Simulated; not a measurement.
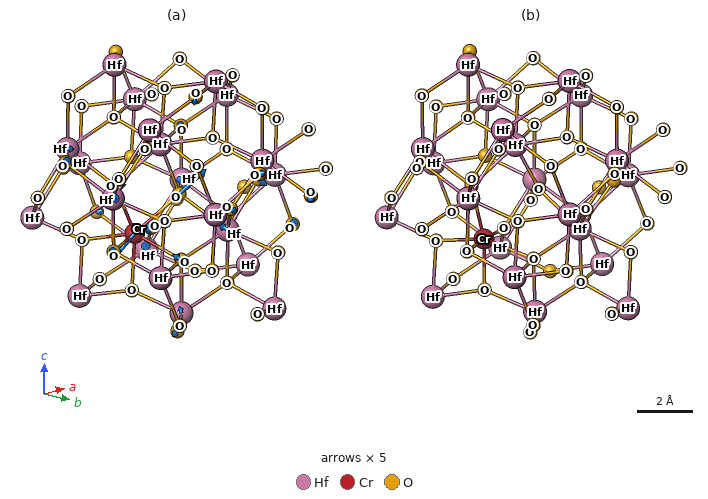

The structure of a defect cell of composition Hf$_{31}$CrO$_{64}$ (cell charge −1) before (left) and after (right) a relaxation, at one scale. The blue arrows give the displacements, 5 times their true length.

A ball-and-stick model of the atoms within 5.8 Å of the atom that moves most (axes of the cell of the calculation (origin shifted)), seen from a free direction.

Method: DFT, PBEsol, PAW, plane waves. Set-up: plane-wave cutoff 420 eV; k-point mesh 1 × 1 × 1; mesh shifted by (0.25, 0.25, 0.25); collinear spin; atoms relaxed in a fixed cell; force threshold 0.03 eV/Å; at most 80 steps.

Question: What changed between the two?

Answer: The atom that moves furthest is an O atom (0.27 Å along [2 1 2]). By element the largest moves are O 0.27 Å, Cr 0.27 Å, Hf 0.11 Å. The cell doesn't change. Among the contacts that change: Cr–O 2.192 → 2.732 Å, Cr–O 2.148 → 1.932 Å, Cr–Hf 3.296 → 3.086 Å, Cr–O 2.251 → 2.071 Å. Among the angles between lasting bonds that change: O–Cr–O 152.5° → 164.8°, O–Cr–O 146.2° → 158.1°, O–Cr–O 117.1° → 106.5°. Over 4 geometry steps the energy falls by 1.819 eV per cell of the calculation. Largest force component: 2.2 eV/Å at the start, 0.027 eV/Å at the end. Cost: 8.2 s on 1 × NVIDIA GB200 with 8 threads of Arm Neoverse-V2, peak memory 2.3 GiB.

Limits of the set-up: the cell is charged, on a uniform background, and energies carry no finite-size correction.
